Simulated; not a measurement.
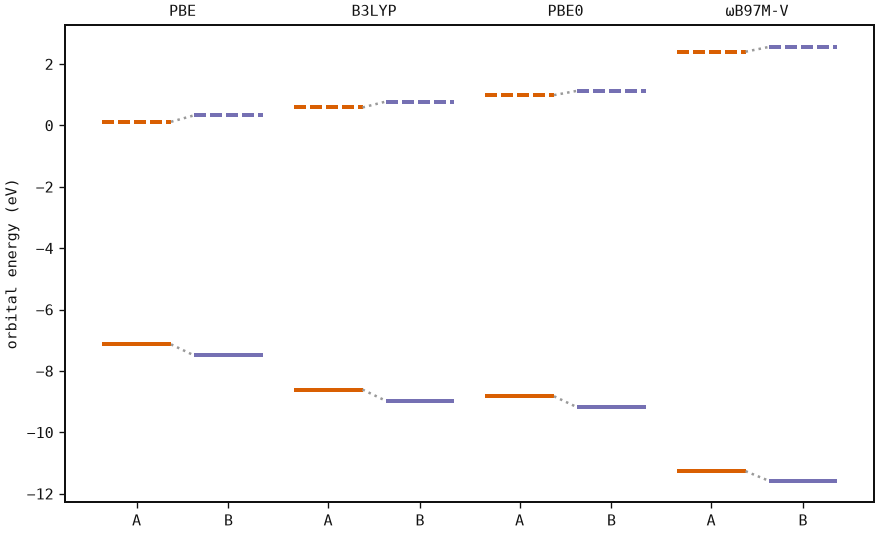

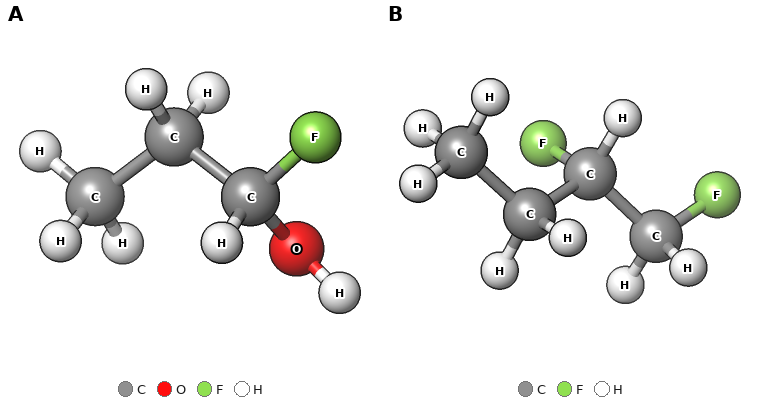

One change: A, C₃H₇FO (SMILES CC[C@@H](O)F), becomes B, C₄H₈F₂ (SMILES CC[C@H](F)CF). OH on C is replaced by CH₂F (bound through C). HOMO (solid) and LUMO (dashed) computed in def2-TZVPP at PBE0-D4/def2-TZVP geometries, both minima by their frequencies, gas phase. Empty levels above zero depend strongly on the basis.

What does the change do to HOMO and LUMO?

Answer. PBE: the HOMO falls by 0.36 eV, the LUMO rises by 0.21 eV, and the separation goes from 7.25 to 7.82 eV. B3LYP: the HOMO falls by 0.36 eV, the LUMO rises by 0.19 eV, and the separation goes from 9.19 to 9.74 eV. PBE0: the HOMO falls by 0.36 eV, the LUMO rises by 0.14 eV, and the separation goes from 9.81 to 10.31 eV. ωB97M-V: the HOMO falls by 0.31 eV, the LUMO rises by 0.15 eV, and the separation goes from 13.67 to 14.13 eV.

Do the functionals agree on the effect?

Answer. They agree on the direction for both levels; the HOMO shift lies between −0.36 and −0.31 eV and the LUMO shift between 0.14 and 0.21 eV, while the separations themselves differ by up to 6.4 eV between functionals.

Note: one conformer of each flexible molecule.
